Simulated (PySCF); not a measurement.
The calculation's input:

```
mol = gto.M(atom='''
La     0.00000    -0.00000    -0.87256
N      2.18117    -0.00000     0.22063
C      3.26031    -0.00000     0.74228
S      4.70055    -0.00000     1.42522
N     -2.18117     0.00000     0.22063
C     -3.26031     0.00000     0.74228
S     -4.70055     0.00000     1.42522''',
    basis={'La': 'lcecp-0-SVP', 'N': 'def2-SVP', 'C': 'def2-SVP', 'S': 'def2-SVP'},
    ecp={'La': 'lcecp-0-SVP'},
    charge=0, spin=0)
mf = dft.RKS(mol, xc='PBE0')
mf.grids.atom_grid = (75, 302)  # f atoms: at least (60, 302), unpruned
mf = mf.density_fit()  # La AutoAux, N def2-universal-JKFIT, C def2-universal-JKFIT, S def2-universal-JKFIT
mf.conv_tol = 1e-09; mf.max_cycle = 55
mf.kernel(dm0)
```

Command:

```sh
OMP_NUM_THREADS=2 python run.py
```

Core potentials replace the inner electrons of La.

Computed with RKS PBE0, La lcecp-0-SVP with ECP47, N def2-SVP, C def2-SVP, S def2-SVP; non-relativistic Hamiltonian with scalar-relativistic core potentials where named; density fitting (PySCF 2.14.0).

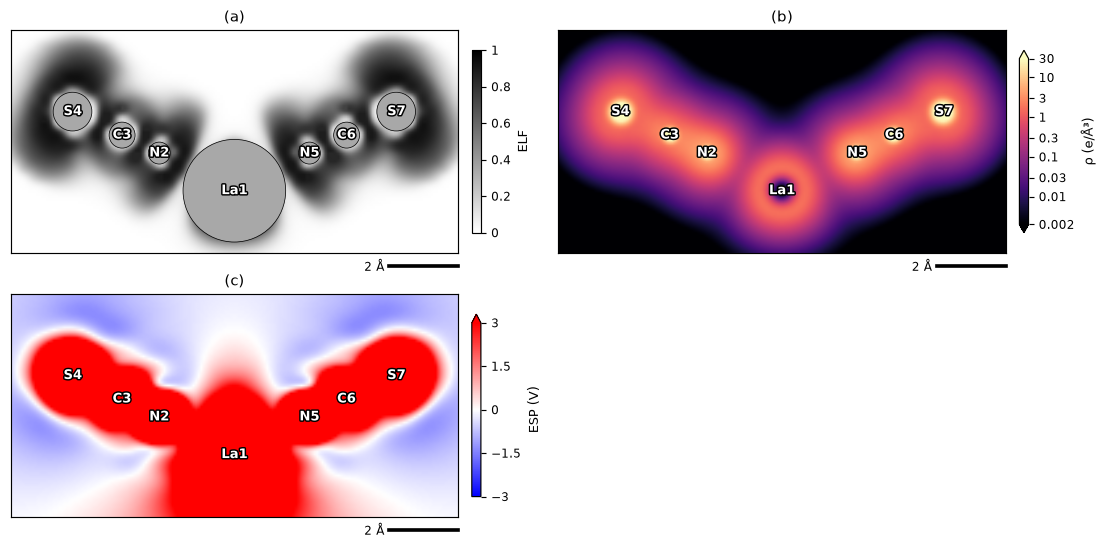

C₂LaN₂S₂ (La(NCS)2). (a) ELF; (b) electron density; (c) electrostatic potential on the molecular plane. Grey discs cover the atomic cores in the ELF map.

### Describe what can be read from this map.

Atoms in the plane: La, N, C and S.
C–N (1.20 Å): ρ at the midpoint is about 3.1 e/Å³; the ELF peaks at about 0.85 between the atoms; a multiple bond.
C–S (1.59 Å): ρ is about 1.6 e/Å³ halfway; the ELF peaks at about 0.90 between the atoms; a covalent bond.
La–N (2.44 Å): ρ is about 0.4 e/Å³ halfway; the ELF is about 0.20 at the midpoint; a closed-shell, largely ionic contact.
The ELF also peaks beside S4 and S7, away from the bonds: lone-pair regions.
Outside the dense part of the molecule the potential is most negative (−1.4 V) near S4 and S7.

Time and hardware: the PySCF run behind this (7 atoms in its input) took 26 s on 2 threads of Arm Neoverse V1. The host was shared, so the time is rough.
